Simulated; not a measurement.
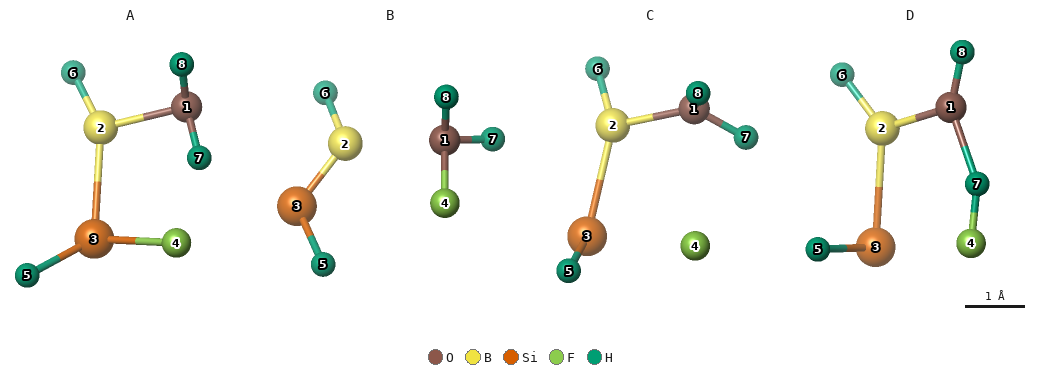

4 geometries from one relaxation of BSiH₄OF, in shuffled order. Style: ball-and-stick. Shown at a tilt.

Method: RKS PBE-D4/def2-SVP. (force threshold 0.03 eV/Å; at most 250 steps)

**Put them in the order of the run, from the start to the converged end.**

B, C, A, D. They are steps 0, 7, 16, 35, at +1797.4 kJ/mol, +370.4 kJ/mol, +32.8 kJ/mol relative to the last. After 30 accepted moves (35 points after the start) the energy has fallen by 1797.4 kJ/mol. The largest force component goes from 30 to 0.0062 eV/Å. The line search rejected the trial steps at points 24, 28, 30, 32, 34 of the run, counted from 0. The largest move after the best rigid fit is that of Si3, 1.22 Å. Largest moves by element: Si 1.22 Å, H 1.20 Å, F 0.86 Å, O 0.65 Å, B 0.43 Å. Among the contacts that change: O1–F4 1.260 → 2.366 Å, Si3–F4 3.030 → 2.071 Å, F4–H7 1.806 → 1.015 Å, B2–Si3 1.349 → 2.031 Å. New bonds form, among them: F4–H7 (1.81 → 1.02 Å), O1–B2 (2.03 → 1.41 Å). Bonds break, among them: O1–F4 (1.26 → 2.37 Å). Among the angles between lasting bonds that change: B2–Si3–H5 113.9° → 89.1°, Si3–B2–H6 116.1° → 132.7°. Among other motions, groups turn about B2–Si3 by about 95°. The run took 54 s on 2 threads of Arm Neoverse V1, with other jobs on the host.
